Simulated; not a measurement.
# Moving the knobs of a GW run on ZnIF (1T monolayer (Janus))

Aim: change settings of a G0W0 run on ZnIF (1T monolayer (Janus)) and see what moves.

Main program and level: unnamed code; G0W0 on PBE, plane waves, PAW.

In doubt: GW ran without a cut-off Coulomb interaction for the vacuum (step 4), so the values of those runs are not to be relied on.

## (1) The structure

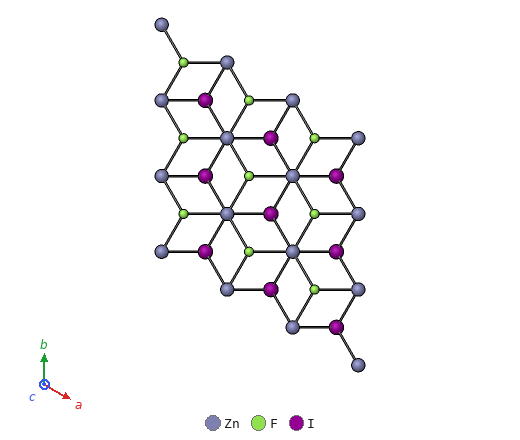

Start, viewed from above; zinc blue, fluorine green, iodine purple. 3×3×1 cells are drawn. Some periodic images of atoms are drawn too.

The cell holds 3 atoms: 1 Zn, 1 F and 1 I. Its edges and angles: a = 3.754 Å, b = 3.754 Å, c = 28.200 Å, α = 90.0°, β = 90.0°, γ = 120.0°. Vacuum lies along c.

Coordinates:

```cif
data_structure
_symmetry_space_group_name_H-M 'P 1'
_symmetry_Int_Tables_number 1
_cell_length_a 3.7536
_cell_length_b 3.7536
_cell_length_c 28.2000
_cell_angle_alpha 90.000
_cell_angle_beta 90.000
_cell_angle_gamma 120.000
_cell_volume 344.09
loop_
_atom_site_label
_atom_site_type_symbol
_atom_site_fract_x
_atom_site_fract_y
_atom_site_fract_z
_atom_site_occupancy
Zn1 Zn 0.00000 0.00000 0.51546 1
F2 F 0.33333 0.66667 0.54441 1
I3 I 0.66667 0.33333 0.45559 1
```

The structure was relaxed with PBE. The runs that relaxed it are not among those shown. Spin-orbit coupling is left out unless a step names it. The default PAW set here is soft_2. Its files were made with PBE. The Coulomb interaction is cut off across the vacuum.

## (2) The base run: 3×3×1 mesh, 212 empty bands, screening to 42 eV

Now the one-shot GW correction: screening in the RPA, then the self-energy of the levels asked for.

The input, input.yaml:

```yaml
crystal:
  lattice:
    - [3.7535973276, 0.0, 0.0]
    - [-1.8767986638, 3.2507106413, 0.0]
    - [0.0, 0.0, 28.2]
  atoms:
    - { symbol: Zn, position: [0.0, 0.0, 0.5154609544] }
    - { symbol: F, position: [0.3333333333, 0.6666666667, 0.5444144043] }
    - { symbol: I, position: [0.6666666667, 0.3333333333, 0.4555855957] }
  periodic: [true, true, false]
kpoints:
  mp_grid: { grid: [3, 3, 1] }
hamiltonian:
  xc: pbe
scf:
  occupations: { method: fixed }
gw:
  n_empty_bands: 212
  ecut_chi: 42.0
  qp_bands: [v2, c2]
  qp_kpoints: band_edges
  screening: { model: contour_deformation }
```

Started as:

```sh
> dft run input.yaml --threads 4 --pin off --max-ram 13824MiB --backend cpu --events-out ev --progress --plain --runs-dir out
```

Numbers of over 12 decimals in the logs are rounded to 6 here.

The log of the run:

```text
Engine: dft, aarch64-unknown-linux-gnu
Pseudopotentials: kind: paw
Pseudopotential: Zn, paw, valence charge 12, recommended cutoff 420 eV (normal), Zn.paw
Pseudopotential: F, paw, valence charge 7, recommended cutoff 420 eV (normal), F.paw
Pseudopotential: I, paw, valence charge 17, recommended cutoff 420 eV (normal), I.paw
Functional definition: PBE
  parameter kappa = 0.804
  parameter beta = 0.066725
  exchange = pbe_x(kappa = kappa, mu = beta*pi^2/3)
  correlation = pbe_c(beta = beta)
Crystal: 3 atoms, lattice volume = 344.092 Å³
Basis set: ecut = 420 eV, 6779 PW (Γ)
Bands: 22, of which v1, the nominal top of the filled ones, is band 18 counted from 1 (17 counted from 0)
Symmetry: 6 space group operations
Space group: P3m1 (ITA 156), of the structure as read, at distance tolerance 7.0e-5 Å
k-points: 3 of 9 (time reversal used)
Non-local potential: Zn, projectors of the file, l = 0: 2, l = 1: 2, l = 2: 3, l = 3: 1
Non-local potential: F, projectors of the file, l = 0: 2, l = 1: 2, l = 2: 1
Non-local potential: I, projectors of the file, l = 0: 2, l = 1: 2, l = 2: 2, l = 3: 2
PAW form: soft (Blöchl's): semilocal exchange-correlation on the pseudo side does not see the compensation charge
PAW one-centre angular grid: Zn, 590 points (default); XC on 64 Gauss nodes
PAW one-centre angular grid: F, 110 points (default); XC on 64 Gauss nodes
PAW one-centre angular grid: I, 590 points (default); XC on 64 Gauss nodes
Initial density: superposition of atomic densities (neutral atoms: chi_scale 0, normalization atom), corrected by the library's trained network
Initial wavefunctions: pseudopotential atomic-orbital guess
Functional: x = pbe(κ = 0.804, μ = 0.219515), c = pbe(β = 0.066725)
SCF iter   1: F=—  HF=-11640.621836 eV  |F-HF|=—  |Δ(HF+E_count)|=         —  Δρ=1.99e-3  dr2=2.20e-2  ethr=1.77e-3  ⟨swp⟩=8.3  Hψ=333  notcnv=0  defer=6
preconditioner: auto → none  [insulator: Δε(μ)=1.389 eV  Ē_g=10.352 eV  n_scr=16 (ndim 8)  ℏωp=9.8 eV  f_vac=0.791  ε∞_Penn≈1.9]
SCF iter   2: F=—  HF=-11640.617274 eV  |F-HF|=—  |Δ(HF+E_count)|=   4.56e-3  Δρ=9.21e-4  dr2=7.28e-3  ethr=6.12e-5  ⟨swp⟩=5.3  Hψ=224  notcnv=0  defer=6
SCF iter   3: F=—  HF=-11640.618784 eV  |F-HF|=—  |Δ(HF+E_count)|=   1.51e-3  Δρ=9.48e-4  dr2=1.34e-2  ethr=2.02e-5  ⟨swp⟩=5.7  Hψ=156  notcnv=0  defer=6
SCF iter   4: F=—  HF=-11640.616802 eV  |F-HF|=—  |Δ(HF+E_count)|=   1.98e-3  Δρ=2.47e-4  dr2=1.87e-4  ethr=2.02e-5  ⟨swp⟩=4.3  Hψ=128  notcnv=0  defer=6
SCF iter   5: F=—  HF=-11640.617079 eV  |F-HF|=—  |Δ(HF+E_count)|=   2.77e-4  Δρ=7.02e-5  dr2=1.25e-5  ethr=5.20e-7  ⟨swp⟩=4.7  Hψ=177  notcnv=0  defer=6
SCF iter   6: F=—  HF=-11640.617109 eV  |F-HF|=—  |Δ(HF+E_count)|=   2.95e-5  Δρ=2.48e-5  dr2=1.55e-6  ethr=3.46e-8  ⟨swp⟩=3.0  Hψ=112  notcnv=0  defer=6
SCF iter   7: F=-11640.617111 eV  HF=-11640.617111 eV  |F-HF|=2.50e-8  |Δ(HF+E_count)|=   2.16e-6  Δρ=6.34e-6  dr2=8.55e-8  ethr=2.78e-10  ⟨swp⟩=17.0  Hψ=490  notcnv=0
SCF 1 converged in 7 iterations: F = -11640.617111 eV  dr2 = 8.55e-8
[...]
NSCF: frozen V_eff on 3 k-points
G₀W₀ screening: q 1/3
[... further progress lines ...]
NSCF: frozen V_eff on 1 k-points
SCF converged after 7 iterations
Free energy (F): -11640.617111 eV
Harris-Foulkes:  -11640.617111 eV  (|F-HF|=2.50e-8)
Internal energy: -11640.617111 eV  (E = F + TS)
E sigma→0 (E₀):  -11640.617111 eV
Fermi energy:    -5.402267 eV
--- Per-component energies (eV) ---
  E_band       = -814.493886
  E_kinetic    = 524.788218
  E_local      = -59297.871923  (includes V_loc(G=0)·N_el)
  E_nonlocal   = 602.701707
  E_hartree    = 29262.756398
  E_xc         = -342.781613
  E_vxc        = -279.885288  (∫ρ·V_xc dr)
  E_paw        = -6850.450515  (= ΣΔE_a)
  E_vpaw       = -889.761713  (= ΣTr[D̂ρ^β])
  E_aug_tail   = 0.001733  (compensation charges beyond the density's cutoff)
  E_ewald      = 24460.238883
  E_smearing   = -0.000000  (= −TS)
  E_closure    = -0.000000  (closes the sum)
  Σ components = -11640.617111   (vs F -11640.617111, Δ=0.00e0)
--- Band table (eV) ---
  k-point 0: bands = [... 14 lower, -9.0224, -8.2212, -5.4023, -5.4023, -4.0321, -0.8171 (-0.8185°), -0.2890, 0.2647]
  k-point 1: bands = [... 14 lower, -9.3764, -8.4357, -7.5234, -6.1721, -3.1408, -0.8519, 0.3846, 1.2598]
  k-point 2: bands = [... 14 lower, -9.4493, -8.9428, -7.9486, -6.9194, -2.8171, 0.1208, 1.1920, 1.5800]
  ° read free of the cell's end (the report's vacuum.weakly_bound_levels)
--- G₀W₀: contour deformation, 6 samples at zero and on the imaginary axis and 1 off it, 9 q-points, 212 empty bands' worth ---
  eigenvalues of the whole cell's RPA ε∞ on this k-mesh (on a slab, of 1 + 4πα/V) = 1.1304, 2.4716, 2.4716; static W/v taken at q = 0 is 0.578866
  gw.qp_kpoints: band_edges: 2 of 3 stored k-points solved, in 1 pass; an edge of the gap read off the rows below is read off those points alone
    valence top: of the k-points left out ik 2 came nearest to being solved in a further pass, in band 18 (counted from 1, as in the quasiparticle table): it holds the edge there only if its correction is more favourable than any solved in that band by at least 1.517 eV; those differ by 0.104 eV
    conduction bottom: of the k-points left out ik 2 came nearest to being solved in a further pass, in band 19 (counted from 1, as in the quasiparticle table): it holds the edge there only if its correction is more favourable than any solved in that band by at least 1.215 eV; those differ by 0.193 eV
  `?` marks the rows in doubt; gw_qp.tsv's column doubts and the gw_qp event give each row's grounds
    ik  band        ε_KS         Σx   Σc(E_QP)       V_xc       Z   E_QP_lin       E_QP  E_QP is
     0    17     -5.4023   -19.5230     2.3341   -16.6483  0.7236    -5.9674    -5.9429  root
     0    18     -5.4023   -19.5230     2.3341   -16.6483  0.7236    -5.9674    -5.9429  root
     0    19     -4.0321    -7.3169    -3.2615   -11.3626  0.7544    -3.1871    -3.2479  root
     0    20     -0.8171    -2.7261    -2.0427    -5.1404  0.8191    -0.4382    -0.4456  root
     1    17     -7.5234   -21.1875     3.2531   -17.1324  0.6857    -8.3716    -8.3254  root
     1    18     -6.1721   -19.9936     2.6229   -16.7262  0.7131    -6.8562    -6.8166  root
     1    19     -3.1408   -10.2148    -3.4522   -14.6441  0.7333    -2.0355    -2.1638  root ?
     1    20     -0.8519    -5.4252    -3.3634    -9.4337  0.7525    -0.1716    -0.2068  root
```

The job ended after 17 s (4 threads of Arm Neoverse V1, shared host; peak memory 1.5 GiB; 60 s of CPU time).

This step gave:

| Quantity | Value |
| --- | --- |
| bands summed | 230 |
| plane waves in the screening matrix | 179 |
| q-points in the mesh | 9 |
| G0W0 gap on the mesh | 2.695 eV |
| k of the valence top | 0, 0, 0 |
| k of the conduction bottom | 0, 0, 0 |
| starting gap on the mesh | 1.370 eV |
| Z at the valence top | 0.7236 |
| Z at the conduction bottom | 0.7544 |
| least direct G0W0 gap on the computed points | 2.695 eV |

The gap on the mesh goes from 1.37 eV to 2.70 eV, a correction of +1.32 eV. Between the two edge states, bare exchange in place of the xc potential would open the gap by 6.92 eV, and correlation takes back 5.60 eV.

## (3) Variant: taller cell

The cell differs from the one that the last finished run ended in (c 28.200 → 40.200 Å).

The input, input.yaml:

```yaml
crystal:
  lattice:
    - [3.7535973276, 0.0, 0.0]
    - [-1.8767986638, 3.2507106413, 0.0]
    - [0.0, 0.0, 40.2]
  atoms:
    - { symbol: Zn, position: [0.0, 0.0, 0.5108457441] }
    - { symbol: F, position: [0.3333333333, 0.6666666667, 0.5311563731] }
    - { symbol: I, position: [0.6666666667, 0.3333333333, 0.4688436269] }
  periodic: [true, true, false]
kpoints:
  mp_grid: { grid: [3, 3, 1] }
hamiltonian:
  xc: pbe
scf:
  occupations: { method: fixed }
gw:
  n_empty_bands: 303
  ecut_chi: 42.0
  qp_bands: [v2, c2]
  qp_kpoints: band_edges
  screening: { model: contour_deformation }
```

The log of the run:

```text
[...]
Crystal: 3 atoms, lattice volume = 490.515 Å³
Basis set: ecut = 420 eV, 9675 PW (Γ)
Bands: 22, of which v1, the nominal top of the filled ones, is band 18 counted from 1 (17 counted from 0)
[... 1 set-up line as in the run before ...]
[...]
k-points: 3 of 9 (time reversal used)
[...]
SCF iter   1: F=—  HF=-11640.621324 eV  |F-HF|=—  |Δ(HF+E_count)|=         —  Δρ=1.66e-3  dr2=2.21e-2  ethr=1.77e-3  ⟨swp⟩=8.7  Hψ=366  notcnv=0  defer=6
[...]
SCF iter   8: F=-11640.617249 eV  HF=-11640.617249 eV  |F-HF|=9.74e-9  |Δ(HF+E_count)|=   1.31e-8  Δρ=3.40e-6  dr2=3.84e-8  ethr=2.78e-10  ⟨swp⟩=18.3  Hψ=434  notcnv=0
SCF 1 converged in 8 iterations: F = -11640.617249 eV  dr2 = 3.84e-8
[...]
NSCF: frozen V_eff on 3 k-points
G₀W₀ screening: q 1/3
[... further progress lines ...]
[...]
SCF converged after 8 iterations
Free energy (F): -11640.617249 eV
[...]
Internal energy: -11640.617249 eV  (E = F + TS)
E sigma→0 (E₀):  -11640.617249 eV
Fermi energy:    -5.402415 eV
[...]
--- Band table (eV) ---
  k-point 0: bands = [... 14 lower, -9.0229, -8.2217, -5.4024, -5.4024, -4.0323, -0.8199 (-0.8199°), -0.3258, -0.0949]
  k-point 1: bands = [... 14 lower, -9.3769, -8.4361, -7.5236, -6.1723, -3.1410, -0.8521, 0.3843, 1.2276]
  k-point 2: bands = [... 14 lower, -9.4498, -8.9431, -7.9490, -6.9196, -2.8174, 0.1206, 1.1918, 1.5797]
  ° read free of the cell's end (the report's vacuum.weakly_bound_levels)
[...]
0    17     -5.4024   -19.5230     2.3297   -16.6483  0.7235    -5.9724    -5.9475  root
     0    18     -5.4024   -19.5230     2.3297   -16.6483  0.7235    -5.9724    -5.9475  root
     0    19     -4.0323    -7.3168    -3.2640   -11.3625  0.7543    -3.1904    -3.2507  root
     0    20     -0.8199    -2.6778    -2.0153    -5.0577  0.8208    -0.4482    -0.4552  root
     1    17     -7.5236   -21.1863     3.2532   -17.1316  0.6854    -8.3711    -8.3251  root
     1    18     -6.1723   -19.9935     2.6195   -16.7262  0.7130    -6.8604    -6.8202  root
     1    19     -3.1410   -10.2147    -3.4544   -14.6439  0.7332    -2.0389    -2.1662  root ?
     1    20     -0.8521    -5.4252    -3.3657    -9.4336  0.7525    -0.1744    -0.2093  root
```

Elapsed: 45 s, on 4 threads; peak memory 2.6 GiB.

The G0W0 gap on the mesh is 2.697 eV.

Against the base:

```tsv
setting	base	variant
empty bands	212	303
cell height (Å)	28.2	40.2
```

```tsv
quantity	variant	base
starting gap on the mesh	1.370	1.370
G0W0 gap on the mesh	2.697	2.695
least direct G0W0 gap on the computed points	2.697	2.695
Z at the valence top	0.723	0.724
Z at the conduction bottom	0.754	0.754
```

## (4) Variant: repeated sheets, Coulomb interaction not cut

The cell differs from the one that the last finished run ended in (c 40.200 → 18.500 Å).

The input, input.yaml:

```yaml
crystal:
  lattice:
    - [3.7535973276, 0.0, 0.0]
    - [-1.8767986638, 3.2507106413, 0.0]
    - [0.0, 0.0, 18.5]
  atoms:
    - { symbol: Zn, position: [0.0, 0.0, 0.5235675088] }
    - { symbol: F, position: [0.3333333333, 0.6666666667, 0.5677019568] }
    - { symbol: I, position: [0.6666666667, 0.3333333333, 0.4322980432] }
  periodic: [true, true, true]
kpoints:
  mp_grid: { grid: [3, 3, 1] }
hamiltonian:
  xc: pbe
scf:
  occupations: { method: fixed }
gw:
  n_empty_bands: 139
  ecut_chi: 42.0
  qp_bands: [v2, c2]
  qp_kpoints: band_edges
  screening: { model: contour_deformation }
```

The log of the run:

```text
[...]
Crystal: 3 atoms, lattice volume = 225.734 Å³
Basis set: ecut = 420 eV, 4417 PW (Γ)
Bands: 22, of which v1, the nominal top of the filled ones, is band 18 counted from 1 (17 counted from 0)
[... 1 set-up line as in the run before ...]
[...]
k-points: 3 of 9 (time reversal used)
[...]
SCF iter   1: F=—  HF=-11640.619965 eV  |F-HF|=—  |Δ(HF+E_count)|=         —  Δρ=2.48e-3  dr2=1.83e-2  ethr=1.77e-3  ⟨swp⟩=6.0  Hψ=300  notcnv=0  defer=6
[...]
SCF iter   8: F=-11640.617761 eV  HF=-11640.617761 eV  |F-HF|=3.99e-8  |Δ(HF+E_count)|=   1.27e-8  Δρ=3.63e-6  dr2=2.07e-8  ethr=2.78e-10  ⟨swp⟩=10.0  Hψ=397  notcnv=0
SCF 1 converged in 8 iterations: F = -11640.617761 eV  dr2 = 2.07e-8
[...]
G₀W₀ screening: q 1/3
[... further progress lines ...]
[...]
SCF converged after 8 iterations
Free energy (F): -11640.617761 eV
[...]
Internal energy: -11640.617761 eV  (E = F + TS)
E sigma→0 (E₀):  -11640.617761 eV
Fermi energy:    -1.938554 eV
[...]
--- Band table (eV) ---
  k-point 0: bands = [... 14 lower, -5.5740, -4.7692, -1.9386, -1.9386, -0.5790, 2.6902, 3.1840, 3.5964]
  k-point 1: bands = [... 14 lower, -5.9277, -4.9806, -4.0621, -2.7090, 0.3140, 2.6060, 3.8779, 4.7765]
  k-point 2: bands = [... 14 lower, -5.9975, -5.4854, -4.4908, -3.4565, 0.6397, 3.5851, 4.6451, 5.0392]
[...]
0    17     -1.9386   -19.5567     2.4221   -16.6470  0.7208    -2.4451    -2.4261  root
     0    18     -1.9386   -19.5567     2.4221   -16.6470  0.7208    -2.4451    -2.4261  root
     0    19     -0.5790    -7.2276    -3.3365   -11.3600  0.7509     0.2811     0.2169  root
     0    20      2.6902    -3.3080    -2.3461    -6.0450  0.8012     3.0899     3.0811  root
     1    17     -4.0621   -21.2247     3.3449   -17.1024  0.6845    -4.8821    -4.8396  root
     1    18     -2.7090   -20.0275     2.7107   -16.7204  0.7103    -3.3387    -3.3053  root
     1    19      0.3140   -10.1604    -2.9818   -14.6364  0.7303     1.4111     1.8082  root ?
     1    20      2.6060    -5.4042    -3.4220    -9.4590  0.7490     3.2723     3.2388  root
```

Elapsed: 8.2 s, on 4 threads; peak memory 0.83 GiB.

Against the base:

```tsv
setting	base	variant
empty bands	212	139
cell height (Å)	28.2	18.5
Coulomb cut-off	across the vacuum	none
```

```tsv
quantity	variant	base
starting gap on the mesh	1.360	1.370
G0W0 gap on the mesh	2.643	2.695
least direct G0W0 gap on the computed points	2.643	2.695
Z at the valence top	0.721	0.724
Z at the conduction bottom	0.751	0.754
```

## (5) Outcome

```
base                                         : 2.70 eV, 17 s
taller cell                                  : 2.70 eV, 45 s
repeated sheets, Coulomb interaction not cut : 2.64 eV, 8.2 s
```

Taller cell: the gap moves by +0.002 eV and the time by a factor of 2.7. The variant differs from the base in empty bands and cell height together, so the change can't be laid to one of them. Repeated sheets, Coulomb interaction not cut: the gap moves by −0.05 eV and the time by a factor of 0.49; such settings are too crude to quote. The variant differs from the base in empty bands, cell height and Coulomb cut-off together, so the change can't be laid to one of them. All runs here use a coarse mesh and modest cutoffs; they test settings and are not final values. Mesh or cutoff lie under what a gap needs, so these runs test behaviour and cost; their gaps are not to be quoted. The mesh in the plane is coarse for a sheet; gap and any exciton binding can still move on denser ones. A d shell, filled or nearly so, lies near the gap. One-shot GW converges very slowly in bands there, not always from below, and on a semilocal start the gap tends to come out low; starts rich in exact exchange can overshoot instead. The many-body steps are scalar-relativistic: spin-orbit coupling is not in them.

[Paths, hosts, dates, memory and timing lines, banners, echoed tables and standing remarks are left out of the program output.]

[Logs are printed without paths, hosts, clocks, repeated set-up lines and the standing remarks that a program may print on its own settings, such as how far it seeks lower states.]

[Runs of the session that timed out or met a known fault of the program may be left out.]

[Cells called generated may have been cut or substituted from an entry of the Crystallography Open Database or the Materials Project.]

[Hosts, paths, dates, database ids (printed as entryN), source tags and the programs' standing remarks are cut or masked in the printed files.]
